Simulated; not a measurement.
## C$_{3}$H$_{7}$B: geometry relaxation

System: C$_{3}$H$_{7}$B.
Method: B3LYP/def2-SVP, RKS.

The geometry comes from this level: PBE0-D4/def2-TZVP. Figures and captions count atoms from 1; the log counts them from 0 in places.

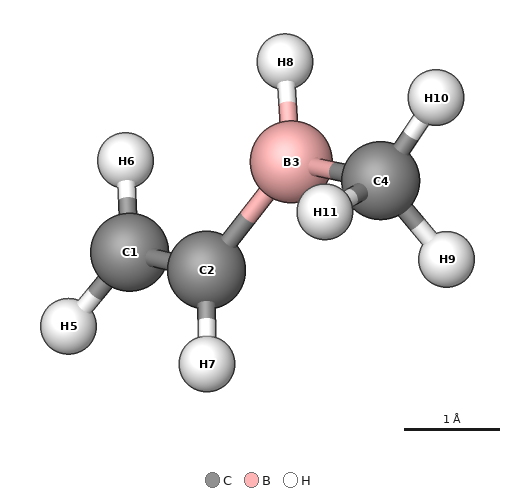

**Figure 1.** The starting structure (ball-and-stick view, seen at a tilt; atoms are numbered from 1 in the order of the input).

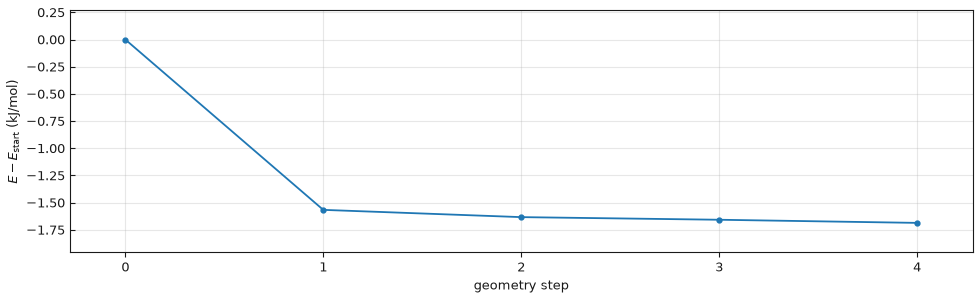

**Figure 2.** Progress of the relaxation, step by step (the first geometry is step 0 here and step 1 in the log).

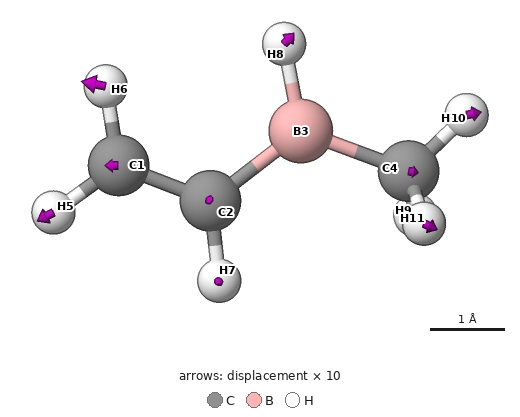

**Figure 3.** The starting structure with the displacements as pink arrows, magnified 10 times (ball-and-stick view, seen on its broad side). The two geometries are laid on each other by the best rigid fit. The largest move after the best rigid fit is that of H6, 0.035 Å. By element the largest moves are H 0.035 Å, C 0.020 Å, B 0.008 Å. Among the contacts that change: B3–H8 1.203 → 1.214 Å, C1–C2 1.337 → 1.347 Å, B3–C4 1.560 → 1.570 Å, C1–H5 1.087 → 1.097 Å. After 4 geometry steps the energy has fallen by 1.69 kJ/mol. Largest force component: 0.34 eV/Å at the start, 0.0032 eV/Å at the end. (Atoms are counted from 1 in the order of the input.)

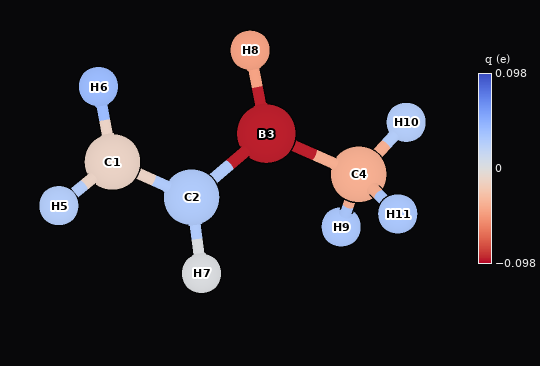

**Figure 4.** Mulliken charges, as the colour of each atom (ball-and-stick view, seen at a tilt; atoms are numbered from 1 in the order of the input). By element: C −0.04 to +0.03, B −0.09 and H −0.04 to +0.04 e.

The input and output of the run follow.

## The input
```yaml
crystal:
  periodic: [false, false, false]
  atoms:
    - {symbol: C, position_ang: [-1.811200, 0.396800, 0.970100]}
    - {symbol: C, position_ang: [-0.942800, -0.124700, 0.097600]}
    - {symbol: B, position_ang: [0.556800, 0.239600, 0.148600]}
    - {symbol: C, position_ang: [1.587000, -0.368900, -0.853000]}
    - {symbol: H, position_ang: [-2.871700, 0.158400, 0.964800]}
    - {symbol: H, position_ang: [-1.475800, 1.092700, 1.734300]}
    - {symbol: H, position_ang: [-1.331100, -0.818800, -0.648500]}
    - {symbol: H, position_ang: [0.894500, 1.017600, 1.001800]}
    - {symbol: H, position_ang: [1.279900, -0.144300, -1.882900]}
    - {symbol: H, position_ang: [2.618100, -0.040700, -0.722200]}
    - {symbol: H, position_ang: [1.561700, -1.464800, -0.790200]}
basis:
  gaussian:
    orbitals: def2-SVP
hamiltonian:
  xc: {name: B3LYP}
relax: {}
```

Command:
```bash
dft run job.yaml --threads 1 --pin off --max-ram 3480MiB --events-out events.jsonl --progress --plain --runs-dir runs
```

## Log
```
The last accepted step is kept in runs//last_step.txt (removed where the run ends without a failure and the disk answers)
Functional definition: B3LYP
  name "B3LYP"
  parameter a0 = 0.2
  parameter ax = 0.72
  parameter ac = 0.81
  exchange = (1 - a0 - ax)*slater_x + ax*b88_x + a0*exact_x
  correlation = (1 - ac)*vwn_rpa_c + ac*lyp_c
1047 factors; integrals over basis functions are off by at most 4.1e-4 eV
mean field evaluation 1: about -3890.0410 eV, gradient 5.6e1 eV
mean field evaluation 2: about -3888.1247 eV, gradient 6.1e1 eV
mean field evaluation 4: about -3898.1511 eV, gradient 4.4e0 eV
mean field evaluation 8: about -3898.1986 eV, gradient 1.0e-1 eV
mean field -3898.19861102 eV, -143.2561566612 hartree, gradient 1.5e-5 eV, S^2 0.000000; 0 other end points of the search recorded, 0 dependent functions left out
the calculation of the forces begins
reference -3898.19884142 eV, -143.2561651281 hartree; 15, 15 occupied and 76, 76 virtual orbitals, 1047 factors
relax step   1: F+E_penalty+E_count = -3898.19861102 eV  Δ(F+E_penalty+E_count) = +0.000e0 eV  max|allowed force component| = 3.446e-1 eV/Å  Δτ_max = 0.0000 Å  (25 SCF iters, accepted)
these checks for a lower state are left out or cut short: starts, cluster_reference, orbital_swaps, neighbouring_geometries, increment
1047 factors; integrals over basis functions are off by at most 4.3e-4 eV
mean field evaluation 16: about -3898.2138 eV, gradient 9.6e-1 eV
mean field -3898.21484215 eV, -143.2567531441 hartree, gradient 4.2e-5 eV, S^2 0.000000; 0 other end points of the search recorded, 0 dependent functions left out
the calculation of the forces begins
reference -3898.21507358 eV, -143.2567616491 hartree; 15, 15 occupied and 76, 76 virtual orbitals, 1047 factors
relax step   2: F+E_penalty+E_count = -3898.21484215 eV  Δ(F+E_penalty+E_count) = -1.623e-2 eV  max|allowed force component| = 8.452e-2 eV/Å  Δτ_max = 0.0226 Å  (26 SCF iters, accepted)
these checks for a lower state are left out or cut short: starts, cluster_reference, orbital_swaps, neighbouring_geometries, increment
1047 factors; integrals over basis functions are off by at most 4.3e-4 eV
mean field -3898.21553373 eV, -143.2567785593 hartree, gradient 4.1e-5 eV, S^2 0.000000; 0 other end points of the search recorded, 0 dependent functions left out
the calculation of the forces begins
reference -3898.21576554 eV, -143.2567870780 hartree; 15, 15 occupied and 76, 76 virtual orbitals, 1047 factors
relax step   3: F+E_penalty+E_count = -3898.21553373 eV  Δ(F+E_penalty+E_count) = -6.916e-4 eV  max|allowed force component| = 8.323e-2 eV/Å  Δτ_max = 0.0101 Å  (26 SCF iters, accepted)
these checks for a lower state are left out or cut short: starts, cluster_reference, orbital_swaps, neighbouring_geometries, increment
1047 factors; integrals over basis functions are off by at most 4.4e-4 eV
mean field -3898.21578359 eV, -143.2567877413 hartree, gradient 4.2e-5 eV, S^2 0.000000; 0 other end points of the search recorded, 0 dependent functions left out
the calculation of the forces begins
reference -3898.21601551 eV, -143.2567962643 hartree; 15, 15 occupied and 76, 76 virtual orbitals, 1047 factors
relax step   4: F+E_penalty+E_count = -3898.21578359 eV  Δ(F+E_penalty+E_count) = -2.499e-4 eV  max|allowed force component| = 4.542e-2 eV/Å  Δτ_max = 0.0110 Å  (25 SCF iters, accepted)
these checks for a lower state are left out or cut short: starts, cluster_reference, orbital_swaps, neighbouring_geometries, increment
1047 factors; integrals over basis functions are off by at most 4.3e-4 eV
mean field evaluation 32: about -3898.2159 eV, gradient 2.3e-1 eV
mean field -3898.21608321 eV, -143.2567987521 hartree, gradient 1.5e-5 eV, S^2 0.000000; 0 other end points of the search recorded, 0 dependent functions left out
the calculation of the forces begins
reference -3898.21631504 eV, -143.2568072718 hartree; 15, 15 occupied and 76, 76 virtual orbitals, 1047 factors
relax step   5: F+E_penalty+E_count = -3898.21608321 eV  Δ(F+E_penalty+E_count) = -2.996e-4 eV  max|allowed force component| = 3.169e-3 eV/Å  Δτ_max = 0.0045 Å  (21 SCF iters, accepted)
1047 factors; integrals over basis functions are off by at most 4.3e-4 eV
mean field -3898.21608321 eV, -143.2567987521 hartree, gradient 1.5e-5 eV, S^2 0.000000; 1 other end points of the search recorded, 0 dependent functions left out
the calculation of the forces begins
reference -3898.21631504 eV, -143.2568072718 hartree; 15, 15 occupied and 76, 76 virtual orbitals, 1047 factors
Total energy: -3898.21631504 eV, -143.2568072718 hartree
Atom 0 at    -1.828833     0.401235     0.977890 Å, force    -0.003000     0.002018     0.002227 eV/Å
Atom 1 at    -0.945631    -0.123907     0.106176 Å, force    -0.001263    -0.001954    -0.001716 eV/Å
Atom 2 at     0.563989     0.237978     0.150127 Å, force     0.000131     0.000123     0.001129 eV/Å
Atom 3 at     1.598158    -0.372321    -0.861818 Å, force     0.000462     0.000238    -0.000860 eV/Å
Atom 4 at    -2.898338     0.158559     0.963938 Å, force     0.003169    -0.000289    -0.000773 eV/Å
Atom 5 at    -1.503364     1.106755     1.751053 Å, force    -0.000267    -0.000225    -0.000272 eV/Å
Atom 6 at    -1.335169    -0.825716    -0.645544 Å, force     0.000698     0.000214     0.000215 eV/Å
Atom 7 at     0.914697     1.020833     1.009025 Å, force     0.000599    -0.000425    -0.000459 eV/Å
Atom 8 at     1.286877    -0.142939    -1.899296 Å, force     0.000041    -0.000433     0.000323 eV/Å
Atom 9 at     2.638065    -0.040025    -0.730791 Å, force     0.000143     0.000368     0.000206 eV/Å
Atom 10 at     1.574951    -1.477553    -0.800360 Å, force    -0.000713     0.000365    -0.000021 eV/Å
Dipole moment:    -0.149697    -0.065182    -0.039762 e Å
```

## Trajectory as extended XYZ (Å, eV, eV/Å), 5 frames, from step=1 to step=5
```
11
Properties=species:S:1:pos:R:3:forces:R:3 step=1 energy=-3898.19861
C    -1.8112    0.3968    0.9701   -0.2082   0.0886   0.1713
C    -0.9428   -0.1247    0.0976    0.2841  -0.0696  -0.1607
B     0.5568    0.2396    0.1486    0.0007  -0.0509  -0.0657
C     1.5870   -0.3689   -0.8530   -0.0152   0.0536   0.0706
H    -2.8717    0.1584    0.9648   -0.3446  -0.0626   0.0117
H    -1.4758    1.0927    1.7343    0.0713   0.2190   0.2458
H    -1.3311   -0.8188   -0.6485   -0.1014  -0.2000  -0.2177
H     0.8945    1.0176    1.0018    0.0899   0.1618   0.1743
H     1.2799   -0.1443   -1.8829   -0.0874   0.0672  -0.2874
H     2.6181   -0.0407   -0.7222    0.3178   0.0980   0.0361
H     1.5617   -1.4648   -0.7902   -0.0069  -0.3051   0.0215
11
Properties=species:S:1:pos:R:3:forces:R:3 step=2 energy=-3898.21484
C    -1.8240    0.3988    0.9780   -0.0175   0.0154  -0.0107
C    -0.9469   -0.1249    0.1018    0.0492   0.0014  -0.0079
B     0.5603    0.2374    0.1466    0.0014   0.0041   0.0115
C     1.5971   -0.3709   -0.8587   -0.0185   0.0016   0.0042
H    -2.8920    0.1605    0.9683   -0.0817  -0.0232   0.0043
H    -1.4921    1.1022    1.7468    0.0153   0.0497   0.0687
H    -1.3367   -0.8229   -0.6494   -0.0374  -0.0569  -0.0549
H     0.9053    1.0195    1.0042    0.0273   0.0475   0.0505
H     1.2875   -0.1440   -1.8945   -0.0180   0.0164  -0.0822
H     2.6345   -0.0395   -0.7267    0.0763   0.0285   0.0141
H     1.5725   -1.4735   -0.7958    0.0036  -0.0845   0.0023
11
Properties=species:S:1:pos:R:3:forces:R:3 step=3 energy=-3898.21553
C    -1.8294    0.4062    0.9737    0.0230  -0.0832   0.0598
C    -0.9470   -0.1218    0.1024   -0.0062   0.0144   0.0038
B     0.5630    0.2386    0.1490   -0.0080   0.0143  -0.0086
C     1.5984   -0.3725   -0.8609    0.0010  -0.0091  -0.0033
H    -2.8972    0.1555    0.9691   -0.0002   0.0284  -0.0236
H    -1.4991    1.1021    1.7537   -0.0134   0.0267  -0.0280
H    -1.3362   -0.8257   -0.6476   -0.0017   0.0117  -0.0024
H     0.9121    1.0231    1.0074    0.0012  -0.0065  -0.0029
H     1.2884   -0.1442   -1.8992    0.0017   0.0006   0.0066
H     2.6382   -0.0405   -0.7285    0.0000  -0.0018  -0.0011
H     1.5742   -1.4779   -0.7986    0.0027   0.0046  -0.0003
11
Properties=species:S:1:pos:R:3:forces:R:3 step=4 energy=-3898.21578
C    -1.8288    0.3980    0.9810   -0.0012   0.0454  -0.0438
C    -0.9461   -0.1249    0.1063   -0.0169   0.0005   0.0187
B     0.5640    0.2382    0.1500   -0.0034  -0.0048   0.0050
C     1.5988   -0.3724   -0.8622    0.0029  -0.0035  -0.0093
H    -2.9002    0.1600    0.9642    0.0358  -0.0097   0.0115
H    -1.5031    1.1089    1.7505   -0.0078  -0.0398  -0.0083
H    -1.3363   -0.8254   -0.6475    0.0102   0.0126   0.0233
H     0.9147    1.0217    1.0098   -0.0065  -0.0156  -0.0178
H     1.2877   -0.1433   -1.9006    0.0078  -0.0045   0.0253
H     2.6391   -0.0394   -0.7304   -0.0212  -0.0081  -0.0048
H     1.5758   -1.4785   -0.8006    0.0002   0.0276   0.0002
11
Properties=species:S:1:pos:R:3:forces:R:3 step=5 energy=-3898.21608
C    -1.8288    0.4012    0.9779   -0.0030   0.0020   0.0022
C    -0.9456   -0.1239    0.1062   -0.0013  -0.0020  -0.0017
B     0.5640    0.2380    0.1501    0.0001   0.0001   0.0011
C     1.5982   -0.3723   -0.8618    0.0005   0.0002  -0.0009
H    -2.8983    0.1586    0.9639    0.0032  -0.0003  -0.0008
H    -1.5034    1.1068    1.7511   -0.0003  -0.0002  -0.0003
H    -1.3352   -0.8257   -0.6455    0.0007   0.0002   0.0002
H     0.9147    1.0208    1.0090    0.0006  -0.0004  -0.0005
H     1.2869   -0.1429   -1.8993    0.0000  -0.0004   0.0003
H     2.6381   -0.0400   -0.7308    0.0001   0.0004   0.0002
H     1.5750   -1.4776   -0.8004   -0.0007   0.0004   0.0000
```

## Summary

| quantity | value |
| --- | --- |
| outcome | converged |
| total energy | −143.256807 hartree |
| basis functions | 91 |
| largest force | 0.004 eV/Å |
| SCF solution under orbital rotations | stable |
| dipole moment | 0.81 D |
| hardware | 1 thread of Arm Neoverse V1, 24 GiB of memory available, shared host |
| wall time | 21 s |
| peak memory | 0.16 GiB |
